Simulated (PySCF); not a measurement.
# C3HN3Si: core binding energies at several levels of theory

Aim: compute the core binding energies of C3HN3Si (`N#C[SiH](C#N)C#N`) at several levels, and see how far they spread and what each costs.

Computed with PySCF 2.14.0, with density-fitted response routines of our own, on a single molecule in the gas phase. Atoms are numbered from 0 throughout.

### 1 Starting geometry

8 atoms, charge 0, multiplicity 1; geometry from: GFN2-xTB. The atoms were then displaced at random by about 0.01 Å, so the start is not that level's minimum.

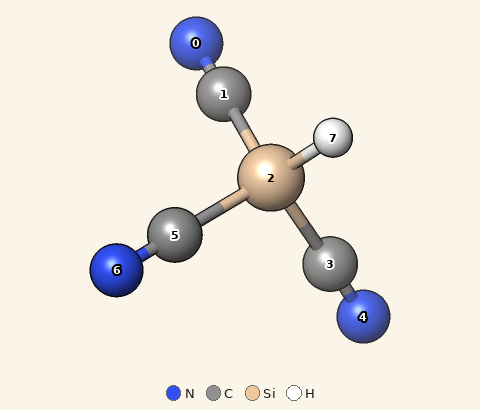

The starting geometry (nitrogen blue, carbon grey, silicon light orange, hydrogen white), atoms numbered.

### 2 Optimising the geometry at PBE0-D3(BJ)/def2-SVP

Job settings and geometry (Å):

```
{"job": {"xc": "PBE0", "basis": "def2-SVP", "d3": "d3bj", "grid": 1, "shake": 0.01, "kind": "geom"}, "charge": 0, "multiplicity": 1}
N     -0.431260     2.748860    -0.495750
C     -0.277660     1.703860    -0.127640
Si    -0.002130    -0.023230     0.506840
C      1.635080    -0.602810    -0.285040
N      2.576140    -0.974640    -0.763710
C     -1.346300    -1.067570    -0.214190
N     -2.172130    -1.723840    -0.638810
H      0.073400    -0.079760     1.965830
```

Launch:

```
$ OMP_NUM_THREADS=1 python probes_run.py task.json out
```

The driver reads the jobs from task.json and runs them one after another.

What it wrote:

```text
step   0  E = -567.86194919  max force = 0.113695
step   1  E = -567.87055348  max force = 0.019075
step   2  E = -567.87221874  max force = 0.006219
step   3  E = -567.87305113  max force = 0.003553
step   4  E = -567.87324575  max force = 0.002306
step   5  E = -567.87343820  max force = 0.000751
step   6  E = -567.87345455  max force = 0.000486
step   7  E = -567.87345740  max force = 0.000117
optimisation converged
```

Wall time 33 s (1 thread of Arm Neoverse V1, shared host); peak memory 0.42 GiB.

Along the way:

```csv
step,energy from step 0 (eV),largest force component (eV/Å)
0,0.0000,5.8464
1,-0.2341,0.9809
2,-0.2794,0.3198
3,-0.3021,0.1827
4,-0.3074,0.1186
5,-0.3126,0.0386
6,-0.3131,0.0250
7,-0.3132,0.0060
```

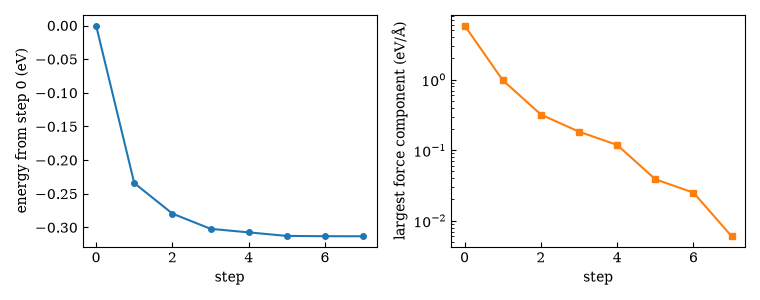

Energy and force, step by step.

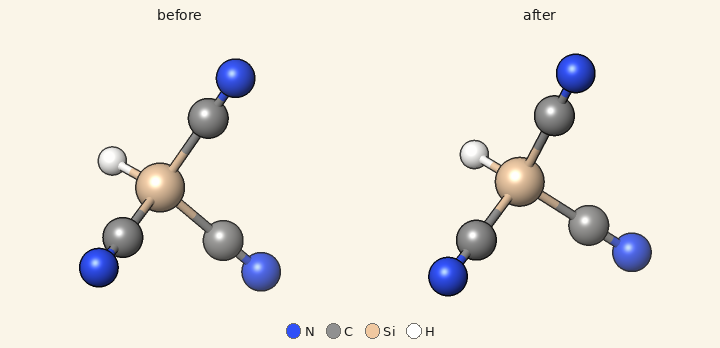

Before and after, at one scale.

Distances of close pairs at the start and the end, largest changes first:

```csv
bond,before (Å),after (Å),change (Å)
Si2–C3,1.909,1.841,-0.068
N0–C1,1.119,1.159,+0.040
C3–N4,1.119,1.159,+0.039
C5–N6,1.137,1.159,+0.022
C1–Si2,1.860,1.841,-0.019
Si2–H7,1.462,1.478,+0.016
Si2–C5,1.849,1.842,-0.007
```

The next job starts from the end point, and lists it.

```csv
at the end point,value
point group (found at 0.08 Å tolerance),C3v
"rotational constants (GHz, main isotopes)","2.096, 2.076, 1.151"
dipole moment (D),2.85
```

### 3 Core-electron binding energies: SCAN, X2C

Job settings and geometry (Å):

```
{"job": {"kind": "xps"}, "charge": 0, "multiplicity": 1}
N     -0.035988     2.805098    -0.619965
C     -0.011756     1.717236    -0.221621
Si     0.040182     0.001594     0.444093
C      1.477634    -0.857638    -0.320786
N      2.391267    -1.400868    -0.782246
C     -1.494564    -0.870285    -0.081778
N     -2.464510    -1.425317    -0.388352
H      0.156876     0.013714     1.917079
```

Level: delta-SCF UKS SCAN, pcX-2 on the ionised atom, pcseg-1 elsewhere, spin-free X2C.

What it wrote:

```text
ground state, core basis on atom 0 (N), 138 functions
  cycle   1  E = -569.04426447  |g| = 5.71e-01
  cycle   2  E = -568.29500871  |g| = 1.82e+00
  cycle   3  E = -569.12519914  |g| = 1.90e-01
  cycle   4  E = -569.13377407  |g| = 3.69e-02
  cycle   5  E = -569.13392403  |g| = 2.86e-02
  cycle   6  E = -569.13409521  |g| = 8.12e-03
  cycle   7  E = -569.13411010  |g| = 1.48e-03
  cycle   8  E = -569.13410764  |g| = 2.68e-04
  E(ground) = -569.17522082 Eh
hole in N 1s of atom 0
  cycle   1  E = -553.48548601  |g| = 1.84e+00
  cycle   2  E = -548.30627261  |g| = 2.90e+00
  cycle   3  E = -552.59939945  |g| = 1.66e+00
  cycle   4  E = -553.76039028  |g| = 9.74e-01
  cycle   5  E = -554.10000411  |g| = 4.21e-01
  cycle   6  E = -554.15904223  |g| = 2.67e-01
  cycle   7  E = -554.18867903  |g| = 5.26e-02
  cycle   8  E = -554.19012747  |g| = 1.69e-02
  cycle   9  E = -554.19017201  |g| = 2.16e-02
  cycle  10  E = -554.19042896  |g| = 8.16e-03
  cycle  11  E = -554.19050565  |g| = 3.69e-03
  cycle  12  E = -554.19052896  |g| = 1.32e-03
  cycle  13  E = -554.19053007  |g| = 4.03e-04
  E(ion) = -554.23152339 Eh   <S^2> = 0.8345   hole on atom = 1.000   binding energy = 406.639 eV
ground state, core basis on atom 1 (C), 138 functions
  cycle   1  E = -569.12432072  |g| = 5.79e-02
  cycle   2  E = -569.12393465  |g| = 4.51e-02
  cycle   3  E = -569.12331661  |g| = 6.82e-02
  cycle   4  E = -569.12437762  |g| = 7.53e-03
  cycle   5  E = -569.12438843  |g| = 4.10e-03
  cycle   6  E = -569.12439034  |g| = 2.53e-04
  E(ground) = -569.16865352 Eh
hole in C 1s of atom 1
  cycle   1  E = -557.80603221  |g| = 1.50e+00
  cycle   2  E = -551.23873807  |g| = 2.95e+00
  cycle   3  E = -553.61526304  |g| = 2.12e+00
  cycle   4  E = -558.05888320  |g| = 8.21e-01
  cycle   5  E = -558.14452028  |g| = 6.83e-01
  cycle   6  E = -558.27337245  |g| = 3.51e-01
  cycle   7  E = -558.35381956  |g| = 4.10e-02
  cycle   8  E = -558.35470354  |g| = 2.25e-02
  cycle   9  E = -558.35485600  |g| = 2.24e-02
  cycle  10  E = -558.35511431  |g| = 8.00e-03
  cycle  11  E = -558.35521593  |g| = 4.20e-03
  cycle  12  E = -558.35527801  |g| = 2.04e-03
  cycle  13  E = -558.35528637  |g| = 5.79e-04
  cycle  14  E = -558.35528560  |g| = 2.55e-04
  E(ion) = -558.39772492 Eh   <S^2> = 0.8314   hole on atom = 1.000   binding energy = 293.092 eV
ground state, core basis on atom 2 (Si), 149 functions
  cycle   1  E = -569.21748542  |g| = 2.90e-01
  cycle   2  E = -569.21369653  |g| = 1.39e-01
  cycle   3  E = -569.18904287  |g| = 3.51e-01
  cycle   4  E = -569.21794611  |g| = 2.07e-02
  cycle   5  E = -569.21797128  |g| = 1.31e-02
  cycle   6  E = -569.21801408  |g| = 1.54e-03
  cycle   7  E = -569.21801348  |g| = 3.13e-04
  E(ground) = -569.21901172 Eh
hole in Si 1s of atom 2
  cycle   1  E = -500.16281850  |g| = 4.35e+00
  cycle   2  E = -498.41762510  |g| = 2.97e+00
  cycle   3  E = -497.04729435  |g| = 2.75e+00
  cycle   4  E = -500.92535845  |g| = 8.04e-01
  cycle   5  E = -501.15381002  |g| = 3.32e-01
  cycle   6  E = -501.21155652  |g| = 7.77e-02
  cycle   7  E = -501.21435672  |g| = 1.62e-02
  cycle   8  E = -501.21445114  |g| = 1.11e-02
  cycle   9  E = -501.21448598  |g| = 7.30e-03
  cycle  10  E = -501.21451125  |g| = 1.36e-03
  cycle  11  E = -501.21451321  |g| = 3.06e-04
  E(ion) = -501.22389361 Eh   <S^2> = 0.7523   hole on atom = 1.000   binding energy = 1850.241 eV
hole in Si 2p of atom 2
  cycle   1  E = -564.82640162  |g| = 1.24e+00
  cycle   2  E = -563.42989544  |g| = 1.97e+00
  cycle   3  E = -564.23287175  |g| = 1.38e+00
  cycle   4  E = -565.11928044  |g| = 2.56e-01
  cycle   5  E = -565.14239864  |g| = 1.01e-01
  cycle   6  E = -565.14809471  |g| = 2.38e-02
  cycle   7  E = -565.14837191  |g| = 6.57e-03
  cycle   8  E = -565.14835929  |g| = 8.12e-03
  cycle   9  E = -565.14839231  |g| = 9.83e-04
  cycle  10  E = -565.14839163  |g| = 2.96e-04
  E(ion) = -565.16097184 Eh   <S^2> = 0.7518   hole on atom = 1.003   binding energy = 110.425 eV
  2p3/2 = 110.244 eV   2p1/2 = 110.870 eV
```

Wall time 18 s (1 thread of Arm Neoverse V1, shared host); peak memory 0.44 GiB.

The holes in one table. −ε is the ground-state orbital energy:

```csv
hole,stands for,environment,ΔSCF (eV; 2p as the shell's mean),−ε (eV),⟨S²⟩
N1s on N0,"N0, N4, N6",nitrile nitrogen,406.64,387.6,0.835
C1s on C1,"C1, C3, C5",nitrile carbon,293.09,275.6,0.831
Si1s on Si2,Si2,"silicon bonded to 3 C, H",1850.24,1796.9,0.752
Si2p on Si2,Si2,"silicon bonded to 3 C, H",110.45,99.6,0.752
```

Each hole run stands for the others of its class of like atoms.

With the spin-orbit splitting: Si2 2p3/2 110.24, 2p1/2 110.87 eV. The table gives each 2p level as the mean over the whole 2p shell (two parts 2p3/2, one part 2p1/2), which differs a little from the single hole in the log.

### 4 X-ray photoelectron lines: B3LYP, X2C

The job, as its differences from that of step 3:

```diff
@@ -1,2 +1,2 @@
-{"job": {"kind": "xps"}, "charge": 0, "multiplicity": 1}
+{"job": {"kind": "xps", "xc": "B3LYP"}, "charge": 0, "multiplicity": 1}
 N     -0.035988     2.805098    -0.619965
```

With the program's defaults for keys left out, this is: delta-SCF UKS B3LYP, pcX-2 on the ionised atom, pcseg-1 elsewhere, spin-free X2C.

What it wrote:

```text
ground state, core basis on atom 0 (N), 138 functions
  cycle   1  E = -569.19579805  |g| = 6.26e-01
  cycle   2  E = -568.51174891  |g| = 1.81e+00
  cycle   3  E = -569.30211615  |g| = 9.13e-02
  cycle   4  E = -569.30413734  |g| = 4.23e-02
  cycle   5  E = -569.30444345  |g| = 2.32e-02
  cycle   6  E = -569.30455733  |g| = 3.40e-03
  cycle   7  E = -569.30456022  |g| = 5.02e-04
  cycle   8  E = -569.30456029  |g| = 1.29e-04
  E(ground) = -569.30439807 Eh
hole in N 1s of atom 0
  cycle   1  E = -553.66517761  |g| = 1.85e+00
  cycle   2  E = -549.09427049  |g| = 2.89e+00
  cycle   3  E = -553.49851272  |g| = 1.22e+00
  cycle   4  E = -553.96801371  |g| = 9.56e-01
  cycle   5  E = -554.31445211  |g| = 2.97e-01
  cycle   6  E = -554.33817216  |g| = 2.20e-01
  cycle   7  E = -554.35734683  |g| = 2.49e-02
  cycle   8  E = -554.35774648  |g| = 1.03e-02
  cycle   9  E = -554.35779755  |g| = 9.15e-03
  cycle  10  E = -554.35783813  |g| = 4.16e-03
  cycle  11  E = -554.35785626  |g| = 1.51e-03
  cycle  12  E = -554.35786288  |g| = 5.34e-04
  cycle  13  E = -554.35786317  |g| = 1.10e-04
  E(ion) = -554.35766490 Eh   <S^2> = 0.7825   hole on atom = 1.000   binding energy = 406.721 eV
ground state, core basis on atom 1 (C), 138 functions
  cycle   1  E = -569.29667896  |g| = 5.64e-02
  cycle   2  E = -569.29451532  |g| = 1.07e-01
  cycle   3  E = -569.29688193  |g| = 2.43e-02
  cycle   4  E = -569.29697200  |g| = 1.34e-02
  cycle   5  E = -569.29701285  |g| = 1.19e-03
  cycle   6  E = -569.29701230  |g| = 7.49e-05
  E(ground) = -569.29669073 Eh
hole in C 1s of atom 1
  cycle   1  E = -557.98246429  |g| = 1.51e+00
  cycle   2  E = -551.92706828  |g| = 2.91e+00
  cycle   3  E = -555.12478609  |g| = 2.14e+00
  cycle   4  E = -558.37071328  |g| = 5.55e-01
  cycle   5  E = -558.32952167  |g| = 6.56e-01
  cycle   6  E = -558.50792768  |g| = 1.68e-01
  cycle   7  E = -558.51931481  |g| = 5.81e-02
  cycle   8  E = -558.52094169  |g| = 7.19e-03
  cycle   9  E = -558.52101088  |g| = 4.56e-03
  cycle  10  E = -558.52104017  |g| = 4.97e-03
  cycle  11  E = -558.52106687  |g| = 2.58e-03
  cycle  12  E = -558.52108051  |g| = 8.63e-04
  cycle  13  E = -558.52108097  |g| = 2.41e-04
  E(ion) = -558.52078325 Eh   <S^2> = 0.7836   hole on atom = 1.000   binding energy = 293.227 eV
ground state, core basis on atom 2 (Si), 149 functions
  cycle   1  E = -569.36173221  |g| = 1.67e-01
  cycle   2  E = -569.36133670  |g| = 6.41e-02
  cycle   3  E = -569.35929482  |g| = 1.12e-01
  cycle   4  E = -569.36202302  |g| = 1.92e-02
  cycle   5  E = -569.36207610  |g| = 7.45e-03
  cycle   6  E = -569.36209109  |g| = 9.25e-04
  cycle   7  E = -569.36208946  |g| = 6.55e-05
  E(ground) = -569.36182281 Eh
hole in Si 1s of atom 2
  cycle   1  E = -500.34463010  |g| = 4.39e+00
  cycle   2  E = -499.71514081  |g| = 2.49e+00
  cycle   3  E = -498.98530077  |g| = 2.21e+00
  cycle   4  E = -501.22459235  |g| = 6.74e-01
  cycle   5  E = -501.39464918  |g| = 1.97e-01
  cycle   6  E = -501.41467164  |g| = 3.30e-02
  cycle   7  E = -501.41521871  |g| = 5.04e-03
  cycle   8  E = -501.41523293  |g| = 1.24e-03
  cycle   9  E = -501.41523250  |g| = 1.15e-03
  cycle  10  E = -501.41523251  |g| = 1.82e-04
  E(ion) = -501.41498265 Eh   <S^2> = 0.7516   hole on atom = 1.000   binding energy = 1848.928 eV
hole in Si 2p of atom 2
  cycle   1  E = -564.97793009  |g| = 1.23e+00
  cycle   2  E = -564.29682902  |g| = 1.56e+00
  cycle   3  E = -564.74559880  |g| = 1.11e+00
  cycle   4  E = -565.29113709  |g| = 1.66e-01
  cycle   5  E = -565.30167833  |g| = 5.90e-02
  cycle   6  E = -565.30353577  |g| = 1.14e-02
  cycle   7  E = -565.30360879  |g| = 1.25e-03
  cycle   8  E = -565.30360907  |g| = 6.45e-04
  cycle   9  E = -565.30360784  |g| = 5.88e-04
  cycle  10  E = -565.30360938  |g| = 1.22e-04
  E(ion) = -565.30335238 Eh   <S^2> = 0.7521   hole on atom = 1.002   binding energy = 110.437 eV
  2p3/2 = 110.265 eV   2p1/2 = 110.886 eV
```

Run time: 24 s. Hardware: 1 thread of Arm Neoverse V1, shared host; peak memory 0.57 GiB.

Binding energies by hole, beside the orbital energy of the ground state; the difference holds orbital relaxation and, for a density functional, its self-interaction error:

```csv
hole,stands for,environment,ΔSCF (eV; 2p as the shell's mean),−ε (eV),⟨S²⟩
N1s on N0,"N0, N4, N6",nitrile nitrogen,406.72,391.4,0.782
C1s on C1,"C1, C3, C5",nitrile carbon,293.23,279.0,0.784
Si1s on Si2,Si2,"silicon bonded to 3 C, H",1848.93,1806.4,0.752
Si2p on Si2,Si2,"silicon bonded to 3 C, H",110.47,102.2,0.752
```

Each hole run stands for the others of its class of like atoms.

With the spin-orbit splitting: Si2 2p3/2 110.26, 2p1/2 110.89 eV. The table gives each 2p level as the mean over the whole 2p shell (two parts 2p3/2, one part 2p1/2), which differs a little from the single hole in the log.

### 5 Core holes by ΔSCF: PBE0, X2C

The job, as its differences from that of step 4:

```diff
@@ -1,2 +1,2 @@
-{"job": {"kind": "xps", "xc": "B3LYP"}, "charge": 0, "multiplicity": 1}
+{"job": {"kind": "xps", "xc": "PBE0"}, "charge": 0, "multiplicity": 1}
 N     -0.035988     2.805098    -0.619965
```

With the program's defaults for keys left out, this is: delta-SCF UKS PBE0, pcX-2 on the ionised atom, pcseg-1 elsewhere, spin-free X2C.

What it wrote:

```text
ground state, core basis on atom 0 (N), 138 functions
  cycle   1  E = -568.72007174  |g| = 5.94e-01
  cycle   2  E = -568.19266538  |g| = 1.62e+00
  cycle   3  E = -568.81795805  |g| = 7.28e-02
  cycle   4  E = -568.81935390  |g| = 3.45e-02
  cycle   5  E = -568.81957598  |g| = 1.64e-02
  cycle   6  E = -568.81963033  |g| = 4.05e-03
  cycle   7  E = -568.81963294  |g| = 4.70e-04
  E(ground) = -568.81954629 Eh
hole in N 1s of atom 0
  cycle   1  E = -553.19629423  |g| = 1.85e+00
  cycle   2  E = -549.45193679  |g| = 2.78e+00
  cycle   3  E = -553.26288300  |g| = 1.05e+00
  cycle   4  E = -553.55509259  |g| = 8.88e-01
  cycle   5  E = -553.85854114  |g| = 2.58e-01
  cycle   6  E = -553.88023193  |g| = 1.66e-01
  cycle   7  E = -553.89103038  |g| = 1.81e-02
  cycle   8  E = -553.89129528  |g| = 7.88e-03
  cycle   9  E = -553.89137581  |g| = 4.27e-03
  cycle  10  E = -553.89141410  |g| = 2.86e-03
  cycle  11  E = -553.89142531  |g| = 3.04e-03
  cycle  12  E = -553.89143273  |g| = 4.72e-04
  E(ion) = -553.89129929 Eh   <S^2> = 0.7951   hole on atom = 1.000   binding energy = 406.218 eV
ground state, core basis on atom 1 (C), 138 functions
  cycle   1  E = -568.81171314  |g| = 7.10e-02
  cycle   2  E = -568.80961748  |g| = 1.07e-01
  cycle   3  E = -568.81179702  |g| = 3.73e-02
  cycle   4  E = -568.81206706  |g| = 1.28e-02
  cycle   5  E = -568.81210304  |g| = 2.29e-04
  cycle   6  E = -568.81210348  |g| = 5.94e-05
  E(ground) = -568.81188260 Eh
hole in C 1s of atom 1
  cycle   1  E = -557.51623519  |g| = 1.51e+00
  cycle   2  E = -553.35492707  |g| = 2.72e+00
  cycle   3  E = -557.36398306  |g| = 1.13e+00
  cycle   4  E = -557.87492629  |g| = 6.52e-01
  cycle   5  E = -558.04074611  |g| = 1.71e-01
  cycle   6  E = -558.04657104  |g| = 1.47e-01
  cycle   7  E = -558.05540305  |g| = 2.85e-02
  cycle   8  E = -558.05590951  |g| = 9.40e-03
  cycle   9  E = -558.05608599  |g| = 5.39e-03
  cycle  10  E = -558.05619319  |g| = 4.23e-03
  cycle  11  E = -558.05621956  |g| = 3.33e-03
  cycle  12  E = -558.05623042  |g| = 4.40e-04
  E(ion) = -558.05600190 Eh   <S^2> = 0.8014   hole on atom = 1.000   binding energy = 292.682 eV
ground state, core basis on atom 2 (Si), 149 functions
  cycle   1  E = -568.87599430  |g| = 2.10e-01
  cycle   2  E = -568.87571074  |g| = 5.43e-02
  cycle   3  E = -568.87386319  |g| = 1.05e-01
  cycle   4  E = -568.87624741  |g| = 1.60e-02
  cycle   5  E = -568.87629054  |g| = 5.85e-03
  cycle   6  E = -568.87629739  |g| = 6.22e-04
  cycle   7  E = -568.87629632  |g| = 5.29e-05
  E(ground) = -568.87608055 Eh
hole in Si 1s of atom 2
  cycle   1  E = -499.88935778  |g| = 4.39e+00
  cycle   2  E = -499.58682315  |g| = 2.27e+00
  cycle   3  E = -499.04756965  |g| = 1.98e+00
  cycle   4  E = -500.82151651  |g| = 5.75e-01
  cycle   5  E = -500.94774349  |g| = 1.51e-01
  cycle   6  E = -500.95965573  |g| = 2.10e-02
  cycle   7  E = -500.95987801  |g| = 3.38e-03
  cycle   8  E = -500.95988535  |g| = 8.44e-04
  cycle   9  E = -500.95988573  |g| = 8.26e-04
  cycle  10  E = -500.95988581  |g| = 2.00e-04
  E(ion) = -500.95967687 Eh   <S^2> = 0.7517   hole on atom = 1.000   binding energy = 1848.099 eV
hole in Si 2p of atom 2
  cycle   1  E = -564.50433052  |g| = 1.23e+00
  cycle   2  E = -563.99865050  |g| = 1.41e+00
  cycle   3  E = -564.36553259  |g| = 1.02e+00
  cycle   4  E = -564.82025131  |g| = 1.39e-01
  cycle   5  E = -564.82796048  |g| = 4.73e-02
  cycle   6  E = -564.82915900  |g| = 8.08e-03
  cycle   7  E = -564.82919562  |g| = 9.10e-04
  cycle   8  E = -564.82919760  |g| = 5.22e-04
  cycle   9  E = -564.82919748  |g| = 5.29e-04
  cycle  10  E = -564.82919755  |g| = 1.53e-04
  E(ion) = -564.82898106 Eh   <S^2> = 0.7526   hole on atom = 1.003   binding energy = 110.127 eV
  2p3/2 = 109.956 eV   2p1/2 = 110.575 eV
```

It took 22 s on 1 thread of Arm Neoverse V1, shared host; peak memory 0.59 GiB.

The holes in one table. −ε is the ground-state orbital energy:

```csv
hole,stands for,environment,ΔSCF (eV; 2p as the shell's mean),−ε (eV),⟨S²⟩
N1s on N0,"N0, N4, N6",nitrile nitrogen,406.22,393.2,0.795
C1s on C1,"C1, C3, C5",nitrile carbon,292.68,280.4,0.801
Si1s on Si2,Si2,"silicon bonded to 3 C, H",1848.10,1810.2,0.752
Si2p on Si2,Si2,"silicon bonded to 3 C, H",110.16,103.0,0.753
```

Each hole run stands for the others of its class of like atoms.

With the spin-orbit splitting: Si2 2p3/2 109.96, 2p1/2 110.57 eV. The table gives each 2p level as the mean over the whole 2p shell (two parts 2p3/2, one part 2p1/2), which differs a little from the single hole in the log.

(Part 1 of 3 ends here.)
